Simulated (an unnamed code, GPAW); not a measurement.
# Work function of a 11-layer slab of Rh(110) at several levels

How far do functional and basis move the work function of a 11-layer slab of Rh(110)?

Program: GPAW 26.7.0 and the unnamed code. Level of theory: unnamed-code plane waves; slab in vacuum with a dipole correction, relaxation, in the first sound run; inputs show where later runs differ. Results are calculated unless marked as measured.

**1. Set-up**

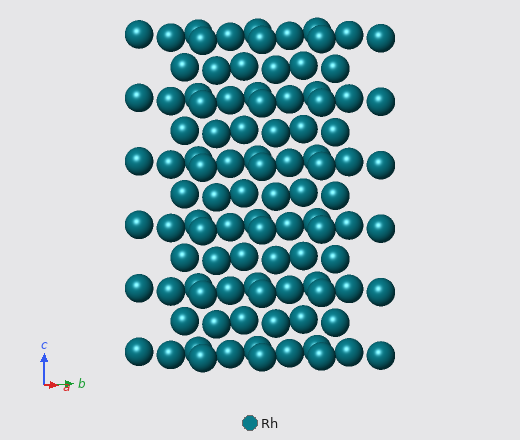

The starting structure, seen from the side, with the c axis up (rhodium blue). 2×3×1 cells are drawn. Some periodic images of atoms are drawn too.

The cell holds 11 atoms: 11 Rh. Cell: a = 3.800 Å, b = 2.687 Å, c = 31.435 Å, α = 90.0°, β = 90.0°, γ = 90.0°. Vacuum lies along c.

**2. Relaxation**

The atoms are relaxed first, since the surface dipole, and with it the work function, follows the positions of the outer layers. The lowest 5 atoms are held at bulk positions and keep their forces.

Contents of input.yaml:

```yaml
crystal:
  lattice:
    - [3.8, 0.0, 0.0]
    - [0.0, 2.6870057685, 0.0]
    - [0.0, 0.0, 31.4350288425]
  atoms:
    - { symbol: Rh, position: [0.0, 0.0, 0.2863048113] }
    - { symbol: Rh, position: [0.5, 0.5, 0.329043849] }
    - { symbol: Rh, position: [0.0, 0.0, 0.3717828868] }
    - { symbol: Rh, position: [0.5, 0.5, 0.4145219245] }
    - { symbol: Rh, position: [0.0, 0.0, 0.4572609623] }
    - { symbol: Rh, position: [0.5, 0.5, 0.5] }
    - { symbol: Rh, position: [0.0, 0.0, 0.5427390377] }
    - { symbol: Rh, position: [0.5, 0.5, 0.5854780755] }
    - { symbol: Rh, position: [0.0, 0.0, 0.6282171132] }
    - { symbol: Rh, position: [0.5, 0.5, 0.670956151] }
    - { symbol: Rh, position: [0.0, 0.0, 0.7136951887] }
kpoints:
  mp_grid: { grid: [8, 12, 1] }
hamiltonian:
  xc: pbe
scf:
  occupations: { method: fermi_dirac, width: 0.1 }
efield:
  axis: 3
  dipole_correction: true
  ramp_width: 0.05
relax:
  f_tol: 0.02
  max_steps: 60
  constraints: [{ sites: [0, 1, 2, 3, 4] }]
output:
  write_potential: true
  write_density: true
  volumetric_format: npy
```

On the command line:

```console
$ dft run input.yaml --threads 4 --pin off --max-ram 8192MiB --backend cpu --events-out ev --progress --plain --runs-dir out
```

Numbers of over 12 decimals in the logs are rounded to 6 here.

What it wrote:

```text
Engine: dft, aarch64-unknown-linux-gnu
Pseudopotentials: kind: paw
Pseudopotential: Rh, paw, valence charge 17, recommended cutoff 420 eV (normal), Rh.paw
Functional definition: PBE
  parameter kappa = 0.804
  parameter beta = 0.066725
  exchange = pbe_x(kappa = kappa, mu = beta*pi^2/3)
  correlation = pbe_c(beta = beta)
Crystal: 11 atoms, lattice volume = 320.971 Å³
Basis set: ecut = 420 eV, 6325 PW (Γ), exchange–correlation on 54×36×432 points (8 copies of the dense FFT grid, shifted against one another)
Bands: 113, of which v1, the nominal top of the filled ones, is band 94 counted from 1 (93 counted from 0)
Symmetry: 4 space group operations
k-points: 35 of 96
Non-local potential: Rh, projectors of the file, l = 0: 3, l = 1: 2, l = 2: 2, l = 3: 1
PAW form: soft (Blöchl's): semilocal exchange-correlation on the pseudo side does not see the compensation charge
PAW one-centre angular grid: Rh, 590 points (default); XC on 64 Gauss nodes
Initial density: superposition of atomic densities (neutral atoms: chi_scale 0, normalization atom), corrected by the library's trained network
Initial wavefunctions: pseudopotential atomic-orbital guess
Functional: x = pbe(κ = 0.804, μ = 0.219515), c = pbe(β = 0.066725)
SCF iter   1: F=—  HF=-70428.846197 eV  |F-HF|=—  |Δ(HF+E_count)|=         —  Δρ=8.15e-3  dr2=2.46e0  ethr=1.77e-3  p=0.000 e·Å  D=9.96e-14 V/Å  ΔV_dip=-0.00 eV  dr2_dipole=3.67e-8  V_vac-E_F(+/−)=4.38/4.38 eV  ⟨swp⟩=7.8  Hψ=17183  notcnv=0  defer=29
efield: sawtooth ramp at fractional position 0.9750 (placed from the atoms, in the widest stretch of the axis that holds none; the zero of the levels goes with the place), width 0.0500; the density the first Hamiltonian is built on has a dipole p = 0.000 e·Å; the dipole correction subtracts the counter field D = 9.96e-14 V/Å, which shifts the + side's vacuum level by -0.00 eV against the − side's; the planar-averaged density in the ramp window peaks in size at 1.5e-5 e/Å³
preconditioner: auto → LDOS  [metal: Δε(μ)=0.004 eV  Ē_g=5.685 eV  σ=0.100 eV  W_gap=0.01  n_scr=80 (ndim 8)  ℏωp=20.6 eV  f_vac=0.486  D(μ)=16.76/eV (n_scr^D=162)  β→1.0]
SCF iter   2: F=—  HF=-70428.831754 eV  |F-HF|=—  |Δ(HF+E_count)|=   1.44e-2  Δρ=2.65e-3  dr2=2.67e-2  ethr=1.32e-3  p=0.000 e·Å  D=2.80e-6 V/Å  ΔV_dip=-0.00 eV  dr2_dipole=6.47e-9  V_vac-E_F(+/−)=4.62/4.62 eV  ⟨swp⟩=2.1  Hψ=4682  notcnv=0  defer=61
SCF iter   3: F=—  HF=-70428.831419 eV  |F-HF|=—  |Δ(HF+E_count)|=   3.35e-4  Δρ=1.51e-3  dr2=6.93e-3  ethr=1.43e-5  p=0.000 e·Å  D=1.40e-6 V/Å  ΔV_dip=-0.00 eV  dr2_dipole=1.26e-7  V_vac-E_F(+/−)=4.59/4.59 eV  ⟨swp⟩=3.5  Hψ=8932  notcnv=0  defer=63
SCF iter   4: F=—  HF=-70428.829668 eV  |F-HF|=—  |Δ(HF+E_count)|=   1.75e-3  Δρ=2.41e-4  dr2=2.98e-4  ethr=3.71e-6  p=0.000 e·Å  D=1.04e-6 V/Å  ΔV_dip=-0.00 eV  dr2_dipole=6.31e-9  V_vac-E_F(+/−)=4.61/4.61 eV  ⟨swp⟩=2.3  Hψ=6150  notcnv=0  defer=63
SCF iter   5: F=—  HF=-70428.829689 eV  |F-HF|=—  |Δ(HF+E_count)|=   2.08e-5  Δρ=8.48e-5  dr2=3.92e-5  ethr=1.59e-7  p=0.000 e·Å  D=7.42e-7 V/Å  ΔV_dip=-0.00 eV  dr2_dipole=1.69e-9  V_vac-E_F(+/−)=4.61/4.61 eV  ⟨swp⟩=2.5  Hψ=6776  notcnv=0  defer=63
SCF iter   6: F=-70428.829706 eV  HF=-70428.829706 eV  |F-HF|=5.58e-7  |Δ(HF+E_count)|=   1.75e-5  Δρ=2.87e-5  dr2=3.63e-6  ethr=5.35e-9  p=0.000 e·Å  D=4.22e-7 V/Å  ΔV_dip=-0.00 eV  dr2_dipole=3.29e-10  V_vac-E_F(+/−)=4.61/4.61 eV  ⟨swp⟩=12.8  Hψ=35991  notcnv=0
SCF 1 converged in 6 iterations: F = -70428.829706 eV  dr2 = 3.63e-6
  greatest PAW one-centre occupation: 1.000 electrons in one spin orbital (limit 2), on the Rh atom at site 5 (counted from 0), in its partial waves of l = 0
relax step   1: F+E_penalty+E_count = -70428.82970559 eV  Δ(F+E_penalty+E_count) = +0.000e0 eV  max|allowed force component| = 7.468e-1 eV/Å  Δτ_max = 0.0000 Å  (6 SCF iters, dr2 threshold 1.00e-5 eV, accepted)
Initial density: handed on by an earlier stage of this run
Initial wavefunctions: those handed on with the density
iter 1 solved again at ethr=9.62e-5 eV; its pass at ethr=3.10e-3 eV (dr2=1.80e-1 eV) is discarded
SCF iter   1: F=—  HF=-70428.912151 eV  |F-HF|=—  |Δ(HF+E_count)|=         —  Δρ=1.05e-2  dr2=1.76e-1  ethr=9.62e-5  p=0.000 e·Å  D=4.69e-7 V/Å  ΔV_dip=-0.00 eV  dr2_dipole=7.63e-3  V_vac-E_F(+/−)=4.60/4.60 eV  ⟨swp⟩=1.9  Hψ=15088  notcnv=0  defer=76
efield: sawtooth ramp at fractional position 0.9750 (handed on by an earlier solve), width 0.0500; the density the first Hamiltonian is built on has a dipole p = 0.000 e·Å; the dipole correction subtracts the counter field D = 4.69e-7 V/Å, which shifts the + side's vacuum level by -0.00 eV against the − side's; the planar-averaged density in the ramp window peaks in size at 2.1e-6 e/Å³
preconditioner: auto → LDOS  [metal: Δε(μ)=0.010 eV  Ē_g=5.693 eV  σ=0.100 eV  W_gap=0.02  n_scr=80 (ndim 8)  ℏωp=20.6 eV  f_vac=0.485  D(μ)=16.98/eV (n_scr^D=170)  β→1.0]
SCF iter   2: F=—  HF=-70428.904113 eV  |F-HF|=—  |Δ(HF+E_count)|=   8.04e-3  Δρ=5.72e-3  dr2=9.26e-2  ethr=9.41e-5  p=0.003 e·Å  D=1.82e-3 V/Å  ΔV_dip=-0.06 eV  dr2_dipole=8.58e-3  V_vac-E_F(+/−)=4.56/4.61 eV  ⟨swp⟩=2.3  Hψ=7430  notcnv=0  defer=76
SCF iter   3: F=—  HF=-70428.883526 eV  |F-HF|=—  |Δ(HF+E_count)|=   2.06e-2  Δρ=1.08e-3  dr2=3.90e-3  ethr=4.95e-5  p=0.002 e·Å  D=1.29e-3 V/Å  ΔV_dip=-0.04 eV  dr2_dipole=2.05e-4  V_vac-E_F(+/−)=4.57/4.61 eV  ⟨swp⟩=2.3  Hψ=7148  notcnv=0  defer=76
SCF iter   4: F=—  HF=-70428.882581 eV  |F-HF|=—  |Δ(HF+E_count)|=   9.45e-4  Δρ=3.73e-4  dr2=1.05e-3  ethr=2.08e-6  p=0.003 e·Å  D=1.69e-3 V/Å  ΔV_dip=-0.05 eV  dr2_dipole=3.05e-5  V_vac-E_F(+/−)=4.56/4.61 eV  ⟨swp⟩=3.0  Hψ=7997  notcnv=0  defer=78
SCF iter   5: F=—  HF=-70428.882459 eV  |F-HF|=—  |Δ(HF+E_count)|=   1.22e-4  Δρ=1.62e-4  dr2=1.30e-4  ethr=5.61e-7  p=0.003 e·Å  D=1.80e-3 V/Å  ΔV_dip=-0.06 eV  dr2_dipole=5.17e-6  V_vac-E_F(+/−)=4.56/4.61 eV  ⟨swp⟩=2.3  Hψ=5466  notcnv=0  defer=79
SCF iter   6: F=-70428.882438 eV  HF=-70428.882446 eV  |F-HF|=8.18e-6  |Δ(HF+E_count)|=   1.31e-5  Δρ=4.56e-5  dr2=1.33e-5  ethr=1.86e-8  p=0.003 e·Å  D=1.86e-3 V/Å  ΔV_dip=-0.06 eV  dr2_dipole=1.84e-6  V_vac-E_F(+/−)=4.56/4.61 eV  ⟨swp⟩=12.0  Hψ=39607  notcnv=0
SCF 2 converged in 6 iterations: F = -70428.882438 eV  dr2 = 1.33e-5
  greatest PAW one-centre occupation: 1.000 electrons in one spin orbital (limit 2), on the Rh atom at site 2 (counted from 0), in its partial waves of l = 0
[...]
SCF iter   3: F=—  HF=-70428.891578 eV  |F-HF|=—  |Δ(HF+E_count)|=   1.43e-3  Δρ=4.36e-4  dr2=7.45e-4  ethr=3.09e-6  p=0.003 e·Å  D=1.45e-3 V/Å  ΔV_dip=-0.05 eV  dr2_dipole=4.84e-5  V_vac-E_F(+/−)=4.57/4.61 eV  ⟨swp⟩=2.9  Hψ=7338  notcnv=0  defer=79
SCF iter   4: F=—  HF=-70428.891435 eV  |F-HF|=—  |Δ(HF+E_count)|=   1.43e-4  Δρ=8.23e-5  dr2=4.27e-5  ethr=3.99e-7  p=0.002 e·Å  D=1.33e-3 V/Å  ΔV_dip=-0.04 eV  dr2_dipole=2.51e-6  V_vac-E_F(+/−)=4.57/4.61 eV  ⟨swp⟩=2.9  Hψ=6790  notcnv=0  defer=79
SCF iter   5: F=-70428.891431 eV  HF=-70428.891434 eV  |F-HF|=3.37e-6  |Δ(HF+E_count)|=   1.04e-6  Δρ=3.20e-5  dr2=6.32e-6  ethr=3.94e-9  p=0.002 e·Å  D=1.29e-3 V/Å  ΔV_dip=-0.04 eV  dr2_dipole=8.47e-8  V_vac-E_F(+/−)=4.57/4.61 eV  ⟨swp⟩=12.6  Hψ=39755  notcnv=0
SCF 3 converged in 5 iterations: F = -70428.891431 eV  dr2 = 6.32e-6
  Residual-converged pass: ⟨swp⟩=1.0  Hψ=4095  notcnv=0  max |occ|·‖R‖ = 7.1e-9 eV (tolerance 1.0e-8 eV)  dr2=6.32e-6  dr2_onsite=2.57e-7  max |Δocc| = 4.3e-11
relax step   3: F+E_penalty+E_count = -70428.89143054 eV  Δ(F+E_penalty+E_count) = -8.993e-3 eV  max|allowed force component| = 5.109e-2 eV/Å  Δτ_max = 0.0364 Å  (5 SCF iters, dr2 threshold 7.37e-6 eV, accepted)
SCF iter   1: F=—  HF=-70428.891765 eV  |F-HF|=—  |Δ(HF+E_count)|=         —  Δρ=3.05e-4  dr2=7.31e-4  ethr=9.39e-7  p=0.002 e·Å  D=1.29e-3 V/Å  ΔV_dip=-0.04 eV  dr2_dipole=4.32e-4  V_vac-E_F(+/−)=4.57/4.61 eV  ⟨swp⟩=2.5  Hψ=7115  notcnv=0  defer=79
efield: sawtooth ramp at fractional position 0.9750 (handed on by an earlier solve), width 0.0500; the density the first Hamiltonian is built on has a dipole p = 0.002 e·Å; the dipole correction subtracts the counter field D = 1.29e-3 V/Å, which shifts the + side's vacuum level by -0.04 eV against the − side's; the planar-averaged density in the ramp window peaks in size at 8.7e-7 e/Å³
preconditioner: auto → LDOS  [metal: Δε(μ)=0.015 eV  Ē_g=5.698 eV  σ=0.100 eV  W_gap=0.04  n_scr=80 (ndim 8)  ℏωp=20.6 eV  f_vac=0.486  D(μ)=17.11/eV (n_scr^D=178)  β→1.0]
SCF iter   2: F=—  HF=-70428.891752 eV  |F-HF|=—  |Δ(HF+E_count)|=   1.27e-5  Δρ=1.32e-4  dr2=6.53e-5  ethr=3.91e-7  p=0.002 e·Å  D=1.04e-3 V/Å  ΔV_dip=-0.03 eV  dr2_dipole=1.21e-5  V_vac-E_F(+/−)=4.58/4.61 eV  ⟨swp⟩=1.3  Hψ=4571  notcnv=0  defer=79
SCF iter   3: F=—  HF=-70428.891586 eV  |F-HF|=—  |Δ(HF+E_count)|=   1.66e-4  Δρ=8.66e-5  dr2=8.47e-5  ethr=3.49e-8  p=0.002 e·Å  D=1.08e-3 V/Å  ΔV_dip=-0.03 eV  dr2_dipole=2.80e-5  V_vac-E_F(+/−)=4.58/4.61 eV  ⟨swp⟩=3.0  Hψ=7345  notcnv=0  defer=79
SCF iter   4: F=—  HF=-70428.891582 eV  |F-HF|=—  |Δ(HF+E_count)|=   4.91e-6  Δρ=1.60e-5  dr2=1.57e-6  ethr=3.49e-8  p=0.002 e·Å  D=1.05e-3 V/Å  ΔV_dip=-0.03 eV  dr2_dipole=5.55e-8  V_vac-E_F(+/−)=4.58/4.61 eV  ⟨swp⟩=2.0  Hψ=5483  notcnv=0  defer=79
SCF iter   5: F=—  HF=-70428.891582 eV  |F-HF|=—  |Δ(HF+E_count)|=   1.43e-7  Δρ=6.93e-6  dr2=4.15e-7  ethr=8.41e-10  p=0.002 e·Å  D=1.04e-3 V/Å  ΔV_dip=-0.03 eV  dr2_dipole=2.68e-10  V_vac-E_F(+/−)=4.58/4.61 eV  ⟨swp⟩=3.0  Hψ=7046  notcnv=0  defer=79
SCF iter   6: F=-70428.891582 eV  HF=-70428.891582 eV  |F-HF|=3.06e-8  |Δ(HF+E_count)|=   2.87e-7  Δρ=2.40e-6  dr2=4.00e-8  ethr=5.35e-11  p=0.002 e·Å  D=1.03e-3 V/Å  ΔV_dip=-0.03 eV  dr2_dipole=1.53e-9  V_vac-E_F(+/−)=4.58/4.61 eV  ⟨swp⟩=9.5  Hψ=31198  notcnv=0
SCF 4 converged in 6 iterations: F = -70428.891582 eV  dr2 = 4.00e-8
  greatest PAW one-centre occupation: 1.000 electrons in one spin orbital (limit 2), on the Rh atom at site 3 (counted from 0), in its partial waves of l = 0
relax step   4: F+E_penalty+E_count = -70428.89158205 eV  Δ(F+E_penalty+E_count) = -1.515e-4 eV  max|allowed force component| = 4.892e-3 eV/Å  Δτ_max = 0.0032 Å  (6 SCF iters, accepted)
NSCF: frozen V_eff on 35 k-points
the band table was solved once a step of the walk had ended and its energy, with any forces and stress, was formed, with the checks that follow a solve (20905 applications of the Hamiltonian). They found nothing against the state; the energy, forces and stress were not computed again (output.eigenvalues in the input reference)
WARN: The output density's exchange-correlation potential varies sharply where the density is thin. Do not read a vacuum level from v_tot or v_xc, or from such a field of the output density. On a cell that repeats whose density bears no net charge and no dipole along the vacuum's axis use v_es (v_loc + v_h of the components); under efield.dipole_correction with no amplitude use v_es + v_field, which holds any externa [...]
SCF converged after 6 iterations
Free energy (F): -70428.891582 eV
Harris-Foulkes:  -70428.891582 eV  (|F-HF|=3.06e-8)
Internal energy: -70428.321721 eV  (E = F + TS)
E sigma→0 (E₀):  -70428.606652 eV
Entropy (-TS):   -0.569861 eV (-51.806 meV/atom)
Fermi energy:    8.112467 eV
Dipole field:    D = 0.001074 V/Å  (p = 0.001904 e·Å, saw-weighted, corrected)
Work function:   Φ+ = 4.5788 eV   Φ− = 4.6126 eV
Levels:          The Fermi level and band energies are counted from a zero that moves with the ramp; work functions are not
--- Per-component energies (eV) ---
  E_band       = -3572.515222
  E_kinetic    = 6301.280220
  E_local      = -469123.007170  (includes V_loc(G=0)·N_el)
  E_nonlocal   = 3906.896881
  E_hartree    = 230692.558950
  E_xc         = -2435.920608
  E_vxc        = -3057.297987  (∫ρ·V_xc dr)
  E_paw        = -39458.257065  (= ΣΔE_a)
  E_vpaw       = -2985.537791  (= ΣTr[D̂ρ^β])
  E_aug_tail   = 0.009435  (compensation charges beyond the density's cutoff)
  E_efield     = 0.000001  (sawtooth field / dipole correction)
  E_vefield    = -0.006278  (∫n·V_field dr)
  E_ewald      = 199688.117635
  E_smearing   = -0.569861  (= −TS)
  E_closure    = -0.000000  (closes the sum)
  Σ components = -70428.891582   (vs F -70428.891582, Δ=0.00e0)
--- Forces (eV/Å), atoms counted from 1 ---
  atom   1  Rh     0.00000000     0.00000000     0.71445881
  atom   2  Rh     0.00000000     0.00000000    -0.74590573
  atom   3  Rh     0.00000000     0.00000000    -0.36887225
  atom   4  Rh     0.00000000     0.00000000     0.38950815
  atom   5  Rh     0.00000000     0.00000000     0.01205427
  atom   6  Rh     0.00000000     0.00000000     0.00482002
  atom   7  Rh     0.00000000     0.00000000    -0.00489159
  atom   8  Rh     0.00000000     0.00000000     0.00022732
  atom   9  Rh     0.00000000     0.00000000     0.00082164
  atom  10  Rh     0.00000000     0.00000000    -0.00045514
  atom  11  Rh     0.00000000     0.00000000    -0.00172742
  max |Σ_I F_I| component: 3.81e-5 eV/Å
--- Band table (eV; the first three rows and the last of 35) ---
  k-point 0: bands = [... 90 lower, 7.3608, 7.4302, 7.7515, 7.7617, 7.7852, 7.8797, 8.3187, 8.3307, ... 15 higher]
  k-point 1: bands = [... 90 lower, 7.3940, 7.4391, 7.5447, 7.6566, 7.9395, 7.9950, 8.1602, 8.2915, ... 15 higher]
  k-point 2: bands = [... 90 lower, 7.4582, 7.5681, 7.5894, 7.6424, 7.8580, 7.9280, 7.9694, 8.1436, ... 15 higher]
  k-point 34: bands = [... 90 lower, 8.6048, 8.6089, 8.7024, 8.7037, 8.7240, 8.7330, 8.7512, 8.9424, ... 15 higher]
--- Relaxed structure (4 steps of the walk, 4 accepted, 0 SCFs on fresh bases) ---
  F+E_penalty+E_count = -70428.89158205 eV   max|allowed force component| = 4.892e-3 eV/Å
  atoms:
    - { symbol: Rh, position: [0.0, 0.0, 0.2863048113] }
    - { symbol: Rh, position: [0.5, 0.5, 0.329043849] }
    - { symbol: Rh, position: [0.0, 0.0, 0.3717828868] }
    - { symbol: Rh, position: [0.5, 0.5, 0.4145219245] }
    - { symbol: Rh, position: [0.0, 0.0, 0.4572609623] }
    - { symbol: Rh, position: [0.5, 0.5, 0.500823] }
    - { symbol: Rh, position: [0.0, 0.0, 0.544677] }
    - { symbol: Rh, position: [0.5, 0.5, 0.586834] }
    - { symbol: Rh, position: [0.0, 0.0, 0.630685] }
    - { symbol: Rh, position: [0.5, 0.5, 0.675053] }
    - { symbol: Rh, position: [0.0, 0.0, 0.713962] }
```

Run time: 4.1 min. Hardware: 4 threads of Arm Neoverse N1, shared host; peak memory 1.5 GiB.

The steps of the relaxation:

```csv
step,energy less that of the first step (eV),largest force component (eV/Å)
1,0.0000,0.7468
2,-0.0527,0.3433
3,-0.0617,0.0511
4,-0.0619,0.0049
```

The run keeps the 4 symmetry operations that it works with, so distortions that break them were not tested.

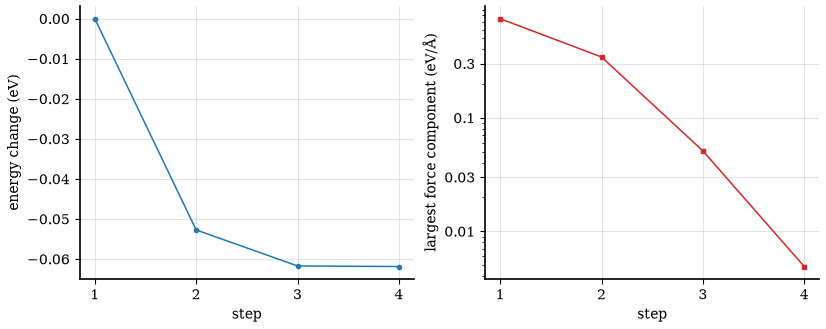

Energy and largest force along the relaxation.

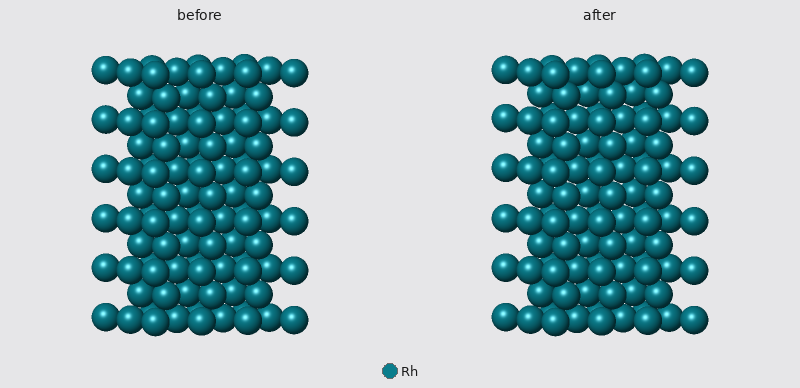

Before and after, at one scale.

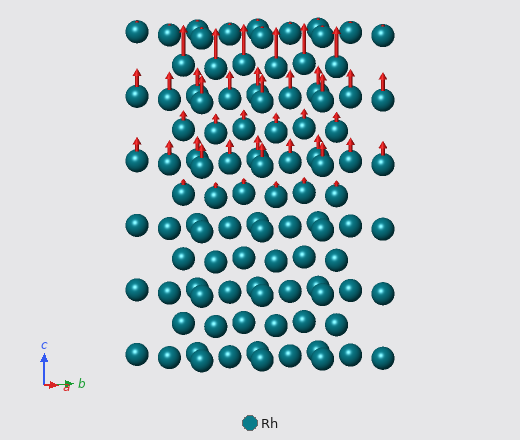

Displacements in the relaxation, exaggerated; the longest in the cell stands for 0.13 Å. 2×3×1 cells are drawn. Some periodic images of atoms are drawn too.

The atoms that moved most (Å):

```
atom     dx     dy     dz  length
Rh10  0.000  0.000  0.129   0.129
 Rh9  0.000  0.000  0.078   0.078
 Rh7  0.000  0.000  0.061   0.061
 Rh8  0.000  0.000  0.043   0.043
 Rh6  0.000  0.000  0.026   0.026
Rh11  0.000  0.000  0.008   0.008
```

Numbers from this step:

```yaml
free_energy: -70428.8916 eV
smearing_term_ts: 0.5699 eV
symmetry_operations: 4
upper_work_function: 4.579 eV
lower_work_function: 4.613 eV
dipole_along_the_normal: 0.001904 e·Å
dipole_field: 0.001074 V/Å
vacuum_level_above: 12.69 eV
vacuum_level_below: 12.73 eV
```

The electrostatic potential energy of an electron (with the applied field's), less the Fermi level, planar mean oscillates, so the rows of the table below give means over windows of 1.31 Å about each position, cut where the curve ends. Its maxima inside the range that stand out by 2 % of the span (Å: eV): 9.6: -10.3, 11.1: -10.7, 12.4: -10.7, 13.7: -10.7, 15.0: -10.2, 16.4: -9.90, 17.8: -11.1, 19.1: -10.1, 20.5: -9.53, 21.8: -13.1. Its minima: 9.0: -14.8, 10.3: -15.6, 11.6: -15.6, 13.1: -15.5, 14.4: -15.5, 15.7: -15.5, 17.2: -15.6, 18.5: -15.5, 19.8: -15.4, 21.2: -15.8, 22.4: -15.2.

The electrostatic potential energy of an electron (with the applied field's), less the Fermi level, planar mean by z; means over each step:

| z (Å) | electrostatic potential energy of an electron (with the applied field's), less the Fermi level, planar mean (eV) |
| --- | --- |
| 0.66 | 4.61 |
| 1.97 | 4.61 |
| 3.28 | 4.61 |
| 4.58 | 4.61 |
| 5.90 | 4.59 |
| 7.21 | 4.09 |
| 8.52 | -6.90 |
| 9.82 | -12.8 |
| 11.13 | -13.2 |
| 12.45 | -13.2 |
| 13.76 | -13.1 |
| 15.06 | -12.8 |
| 16.38 | -12.7 |
| 17.69 | -13.4 |
| 19.00 | -12.7 |
| 20.31 | -12.5 |
| 21.62 | -14.4 |
| 22.93 | -7.13 |
| 24.24 | 4.05 |
| 25.55 | 4.56 |
| 26.86 | 4.58 |
| 28.17 | 4.58 |
| 29.48 | 4.58 |
| 30.79 | 4.58 |

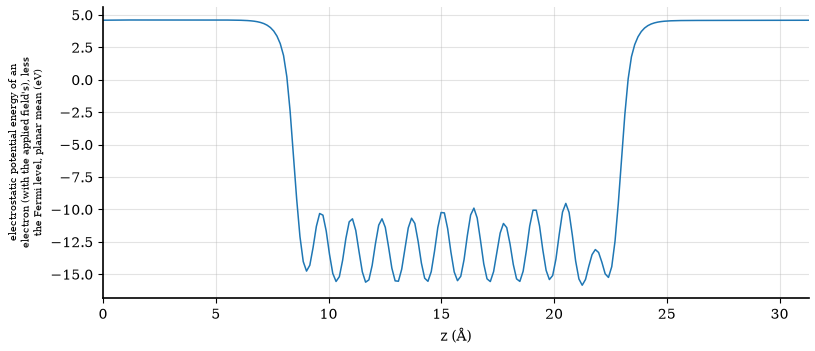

Electrostatic potential energy of an electron (with the applied field's), less the Fermi level, planar mean against z.

(Continued in part 2 of 4.)

[Logs are printed without paths, hosts, clocks, repeated set-up lines and the standing remarks that a program may print on its own settings, such as how far it seeks lower states.]

[Hosts, paths, dates, database ids (printed as entryN), source tags and the programs' standing remarks are cut or masked in the printed files.]
